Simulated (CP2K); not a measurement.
# Inner-shell spectrum of tetramethoxysilane, part 2 of 2

Where do the core excitations of tetramethoxysilane lie (C K edge), and which settings decide that?

CP2K 2026.2; core excitations of tetramethoxysilane by linear-response TDDFT with core-valence separation.

So far. Step 4 (GW2X correction, C K edge): Against PBEh(45%) in aug-pc-1, the leading line moves by +6.42 eV, to 291.12 eV. Step 5 (Another functional, C K edge): Against PBEh(45%) in aug-pc-1, the leading line moves by +1.85 eV, to 286.55 eV; the strength of C1's goes from 0.0332 to 0.0399. The next line of C1 over the strength cut lies 1.19 eV higher, against 0.34.

## Step 6: Another basis, C K edge

Level of this step: core excitations by linear-response TDDFT with core-valence separation, all-electron GAPW, PBEh(45%) (CP2K).

Changed: basis from aug-pc-1 to pc-2.

Contents of run.inp:

```
&GLOBAL
  PROJECT mol
  RUN_TYPE ENERGY
  PRINT_LEVEL LOW
  PREFERRED_DIAG_LIBRARY SCALAPACK
&END GLOBAL
&FORCE_EVAL
  &DFT
    BASIS_SET_FILE_NAME EMSL_BASIS_SETS
    POTENTIAL_FILE_NAME POTENTIAL
    AUTO_BASIS RI_XAS MEDIUM
    CHARGE 0
    &MGRID
      CUTOFF 300
      REL_CUTOFF 50
      NGRIDS 5
    &END MGRID
    &QS
      METHOD GAPW
    &END QS
    &POISSON
      PERIODIC NONE
      PSOLVER WAVELET
    &END POISSON
    &SCF
      SCF_GUESS ATOMIC
      EPS_SCF 1.0E-07
      MAX_SCF 60
    &END SCF
    &XC
      &XC_FUNCTIONAL
        &HYB_GGA_XC_PBEH
          _BETA 0.45
        &END HYB_GGA_XC_PBEH
      &END XC_FUNCTIONAL
      &HF
        FRACTION 0.45
        &MEMORY
          MAX_MEMORY 6000
        &END MEMORY
      &END HF
    &END XC
    &XAS_TDP
      &DONOR_STATES
        DEFINE_EXCITED BY_INDEX
        ATOM_LIST 1
        STATE_TYPES 1s
        N_SEARCH 13
        LOCALIZE
      &END DONOR_STATES
      TAMM_DANCOFF T
      N_EXCITED 30
      GRID C 150 200
      &KERNEL
        RI_REGION 3
        &XC_FUNCTIONAL
          &HYB_GGA_XC_PBEH
            _BETA 0.45
          &END HYB_GGA_XC_PBEH
        &END XC_FUNCTIONAL
        &EXACT_EXCHANGE
          FRACTION 0.45
        &END EXACT_EXCHANGE
      &END KERNEL
    &END XAS_TDP
    &LOCALIZE
    &END LOCALIZE
  &END DFT
  &SUBSYS
    &CELL
      ABC 15 15 15
      PERIODIC NONE
    &END CELL
    &TOPOLOGY
      &CENTER_COORDINATES
      &END CENTER_COORDINATES
    &END TOPOLOGY
    &COORD
      C     0.228304   -2.081672   -1.702900
      O    -0.086615   -0.699250   -1.476778
      Si   -0.015655    0.007186   -0.010104
      O    -0.505991    1.564289   -0.141154
      C    -1.766085    1.952691   -0.709768
      O    -0.946722   -0.876622    1.000636
      C    -1.042730   -0.634547    2.412204
      O     1.507273    0.003447    0.569653
      C     2.584868    0.763114    0.004507
      H    -0.496451   -2.735545   -1.195258
      H     1.240864   -2.320389   -1.340805
      H     0.183823   -2.264190   -2.784539
      H    -1.866003    3.039733   -0.592422
      H    -2.605131    1.460040   -0.193420
      H    -1.806635    1.699105   -1.779894
      H    -0.075293   -0.811715    2.905053
      H    -1.366148    0.398164    2.619890
      H    -1.788535   -1.329534    2.819206
      H     2.742111    0.500476   -1.054224
      H     2.386531    1.842692    0.079882
      H     3.494218    0.522528    0.570233
    &END COORD
    &KIND C
      BASIS_SET pc-2
      POTENTIAL ALL
    &END KIND
    &KIND O
      BASIS_SET pc-2
      POTENTIAL ALL
    &END KIND
    &KIND Si
      BASIS_SET pc-2
      POTENTIAL ALL
    &END KIND
    &KIND H
      BASIS_SET pc-2
      POTENTIAL ALL
    &END KIND
  &END SUBSYS
&END FORCE_EVAL
```

Launch:

```sh
$ OMP_NUM_THREADS=2 cp2k.psmp -i run.inp -o run.out
```

Numbers of over 12 decimals in the logs are rounded to 6 here.

What it wrote:

```text
 [... SCF ...]
 Total energy:                                              -749.818568
 [...]
  # Start of calculations for donor state of type 1s for atom   1 of kind C
    The following localized MO(s) have been associated with the donor state(s)
    based on the overlap with the components of a minimal STO basis:
                                             Spin   MO index     overlap(sum)
                                                1          9          0.99768
    The next best overlap for spin 1 is 0.00000 for MO with index    1
    Mulliken population analysis retricted to the associated MO(s) yields:
                                                  Spin  MO index     charge
                                                     1         9      0.998
    Calculations done:
    First singlet XAS excitation energy (eV):                284.806188
  !===========================================================================!
  !     End of TDDFPT driven X-rays absorption spectroscopy calculations      !
  !===========================================================================!
 ENERGY| Total FORCE_EVAL ( QS ) energy [hartree]           -749.818568
```

The job ended after 13 min (2 threads of Arm Neoverse V1, shared host; peak memory 8.2 GiB; 25 min of CPU time).

Against PBEh(45%) in aug-pc-1, the leading line moves by +0.11 eV, to 284.81 eV; the strength of C1's goes from 0.0332 to 0.0408. The next line of C1 over the strength cut lies 0.62 eV higher, against 0.34.

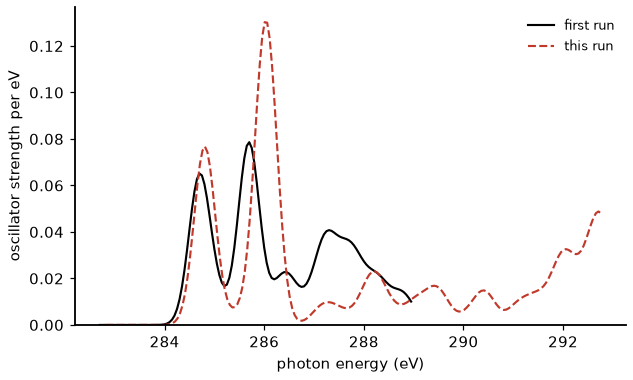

This run beside the first.

## Step 7: A changed run, C K edge

In this try the input is made faulty on purpose, to show what that does.

Contents of run.inp:

```
&GLOBAL
  PROJECT mol
  RUN_TYPE ENERGY
  PRINT_LEVEL LOW
  PREFERRED_DIAG_LIBRARY SCALAPACK
&END GLOBAL
&FORCE_EVAL
  &DFT
    BASIS_SET_FILE_NAME EMSL_BASIS_SETS
    POTENTIAL_FILE_NAME POTENTIAL
    AUTO_BASIS RI_XAS MEDIUM
    CHARGE 0
    &MGRID
      CUTOFF 300
      REL_CUTOFF 50
      NGRIDS 5
    &END MGRID
    &QS
      METHOD GAPW
    &END QS
    &POISSON
      PERIODIC NONE
      PSOLVER WAVELET
    &END POISSON
    &SCF
      SCF_GUESS ATOMIC
      EPS_SCF 1.0E-07
      MAX_SCF 60
    &END SCF
    &XC
      &XC_FUNCTIONAL
        &HYB_GGA_XC_PBEH
          _BETA 0.45
        &END HYB_GGA_XC_PBEH
      &END XC_FUNCTIONAL
      &HF
        FRACTION 0.45
        &MEMORY
          MAX_MEMORY 6000
        &END MEMORY
      &END HF
    &END XC
    &XAS_TDP
      &DONOR_STATES
        DEFINE_EXCITED BY_INDEX
        ATOM_LIST 1
        STATE_TYPES 1s
        N_SEARCH 13
        LOCALIZE
      &END DONOR_STATES
      TAMM_DANCOFF T
      N_EXCITED 30
      GRID C 150 200
      &KERNEL
        RI_REGION 3
        &XC_FUNCTIONAL
          &HYB_GGA_XC_PBEH
            _BETA 0.45
          &END HYB_GGA_XC_PBEH
        &END XC_FUNCTIONAL
        &EXACT_EXCHANGE
          FRACTION 0.45
        &END EXACT_EXCHANGE
      &END KERNEL
    &END XAS_TDP
    &LOCALIZE
    &END LOCALIZE
  &END DFT
  &SUBSYS
    &CELL
      ABC 15 15 15
      PERIODIC NONE
    &END CELL
    &TOPOLOGY
      &CENTER_COORDINATES
      &END CENTER_COORDINATES
    &END TOPOLOGY
    &COORD
      C     0.228304   -2.081672   -1.702900
      O    -0.086615   -0.699250   -1.476778
      Si   -0.015655    0.007186   -0.010104
      O    -0.505991    1.564289   -0.141154
      C    -1.766085    1.952691   -0.709768
      O    -0.946722   -0.876622    1.000636
      C    -1.042730   -0.634547    2.412204
      O     1.507273    0.003447    0.569653
      C     2.584868    0.763114    0.004507
      H    -0.496451   -2.735545   -1.195258
      H     1.240864   -2.320389   -1.340805
      H     0.183823   -2.264190   -2.784539
      H    -1.866003    3.039733   -0.592422
      H    -2.605131    1.460040   -0.193420
      H    -1.806635    1.699105   -1.779894
      H    -0.075293   -0.811715    2.905053
      H    -1.366148    0.398164    2.619890
      H    -1.788535   -1.329534    2.819206
      H     2.742111    0.500476   -1.054224
      H     2.386531    1.842692    0.079882
      H     3.494218    0.522528    0.570233
    &END COORD
    &KIND C
      BASIS_SET pc-0
      POTENTIAL ALL
    &END KIND
    &KIND O
      BASIS_SET pc-0
      POTENTIAL ALL
    &END KIND
    &KIND Si
      BASIS_SET pc-0
      POTENTIAL ALL
    &END KIND
    &KIND H
      BASIS_SET pc-0
      POTENTIAL ALL
    &END KIND
  &END SUBSYS
&END FORCE_EVAL
```

What it wrote:

```text
 [... SCF ...]
 Total energy:                                              -748.148530
 [...]
  # Start of calculations for donor state of type 1s for atom   1 of kind C
    The following localized MO(s) have been associated with the donor state(s)
    based on the overlap with the components of a minimal STO basis:
                                             Spin   MO index     overlap(sum)
                                                1          9          1.00121
    The next best overlap for spin 1 is 0.00000 for MO with index    1
    Mulliken population analysis retricted to the associated MO(s) yields:
                                                  Spin  MO index     charge
                                                     1         9      1.002
    Calculations done:
    First singlet XAS excitation energy (eV):                286.776198
  !===========================================================================!
  !     End of TDDFPT driven X-rays absorption spectroscopy calculations      !
  !===========================================================================!
 ENERGY| Total FORCE_EVAL ( QS ) energy [hartree]           -748.148530
```

Elapsed: 54 s, on 2 threads; peak memory 1.8 GiB; 83 s of CPU time.

The input has a fault: the basis is far too small. Against PBEh(45%) in aug-pc-1, the leading line moves by +2.08 eV, to 286.78 eV; the strength of C1's goes from 0.0332 to 0.0577. The next line of C1 over the strength cut lies 0.70 eV higher, against 0.34.

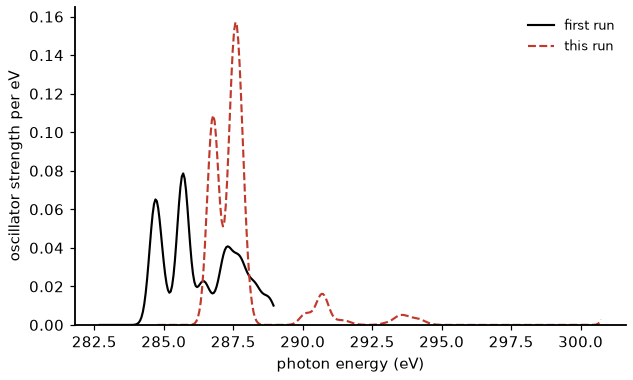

This run beside the first.

## Step 8: The C K edge level by level

```csv
level,exact exchange (%),C1 (eV)
PBEh(45%),45,284.70
BHandHLYP,50,286.55
PBEh(45%) + GW2X,45,291.12
```

Leading lines.

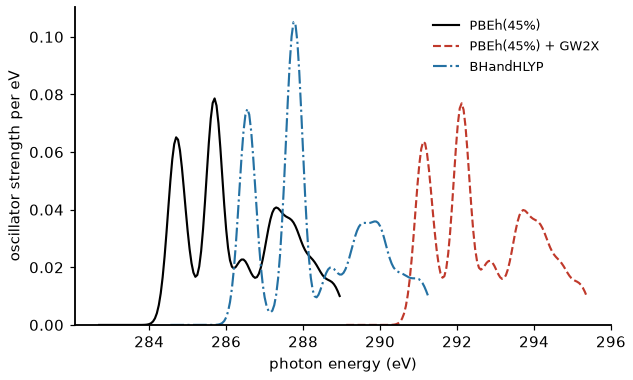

The spectrum at each level.

## Step 9: What came out

| Item | Value |
| --- | --- |
| C 1s ionisation energy, PBEh(45%) + GW2X | C1 293.30 eV |
| C K edge, leading lines, PBEh(45%) + GW2X | C1 291.12 eV |

At the C K edge the leading line of C1 moves from 284.7 eV (PBEh(45%)) to 286.6 eV (BHandHLYP); with GW2X it lies at 291.1 eV (PBEh(45%)). Lines are vertical, at one geometry, with no vibrational structure. GW2X ionisation energies and lines can be off by 1 to 2 eV either way, and a good line position may hide errors that cancel. Atoms with the same bonds but other surroundings in this conformer are left out. These values hold no scalar relativity, about 0.1 eV for C 1s. Rydberg lines, and the discretised continuum above threshold, depend on the basis and the box.

[Banner, clock and machine lines of the logs are left out without a mark of their own.]

[Logs are printed without paths, hosts, clocks, repeated set-up lines and the standing remarks that a program may print on its own settings, such as how far it seeks lower states.]

[Hosts, paths, dates, database ids (printed as entryN), source tags and the programs' standing remarks are cut or masked in the printed files.]
